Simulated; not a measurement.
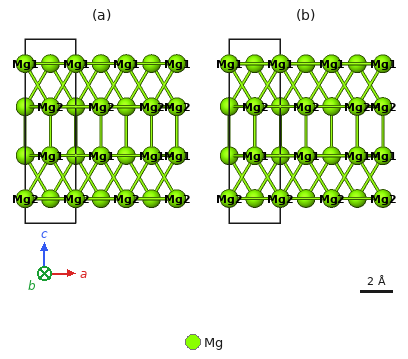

The structure of crystalline Mg (built on the black phosphorus_64 type) before (left) and after (right) a relaxation, at one scale.

Style: ball-and-stick. Shown: the conventional cell (4 times the calculation's cell), repeated 3 × 1 × 1 with one cell outlined, along the b axis. Lengths and directions refer to the drawn axes.

Case: black phosphorus type (Cmce, No. 64).

Computed with an electronic-structure code, DFT PBE, scalar-relativistic, plane waves, PAW. Settings: plane-wave cutoff 420 eV; k-point mesh 20 × 20 × 20; occupations gaussian; smearing width 0.1 eV; no spin polarisation; cell and atoms relaxed; force threshold 0.01 eV/Å; at most 80 steps.

### Describe what moved and what it gained.

The largest moves relative to the cell, 0.014 Å, are those of Mg1 and Mg2. Mg2 goes along +c. Cell: a 3.164 → 3.206 Å (+1.3 %), b 5.364 → 5.306 Å (−1.1 %), c 11.507 → 11.511 Å (0.0 %). Volume +0.3 %. Near-neighbour distances that change, for instance: Mg1–Mg1 3.164 → 3.206 Å, Mg1–Mg2 3.051 → 3.081 Å, Mg1–Mg1 (another image) 3.114 → 3.100 Å, Mg1–Mg2 (another image) 3.131 → 3.118 Å. The space group stays Fmmm (No. 69). After 3 accepted moves (4 points after the start) the energy has fallen by 2.2 meV per cell of the calculation. The largest force component goes from 0.052 to 0.001 eV/Å. The pressure goes from 0.08 to 0.00 GPa. At 1 point the geometry stayed and the basis and grid were re-selected for the new cell (energy shift of less than 0.05 meV per cell of the calculation at most each time). The run took of the order of 2.7 core-minutes on a shared host.
